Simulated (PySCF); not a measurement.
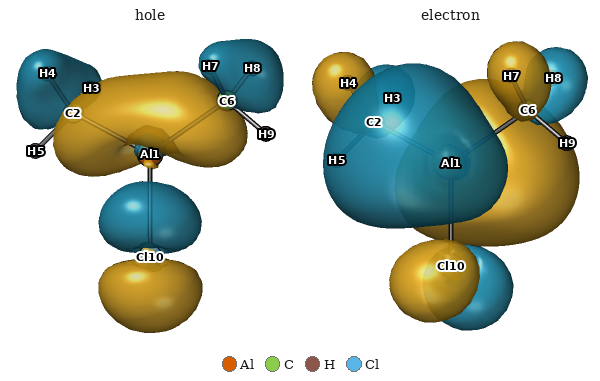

Figure. AlMe2Cl (C$_{2}$H$_{6}$AlCl). Leading natural transition orbital pair of S₃ (TDA singlet states); the surfaces enclose about 85 % of each orbital's density.

PySCF calculation, LC-wPBE/aug-cc-pVDZ, gas phase; geometry: GFN2-xTB. No frequency check shows the geometry to be a minimum. GFN2-xTB bond lengths at metals and heavier atoms can be off by up to 0.1 Å and shapes distorted, which carries into these values.

> Give its energy and the atoms that hole and electron lie on.

7.80 eV (159 nm), f = 0.023; the leading pair carries 96 %; hole on Cl10 (33 %), Al1 (21 %) and C2 and C6 (17 % each), electron on Al1 (62 %), Cl10 (13 %) and C2 and C6 (7 % each); their centroids lie 0.1 Å apart. In canonical orbitals it is mainly HOMO−1 → LUMO+4 (62 %). The HOMO–LUMO gap is 11.24 eV.

The PySCF run took 9.5 min on 1 thread of Arm Neoverse V2 (shared host), peak memory 0.78 GiB.
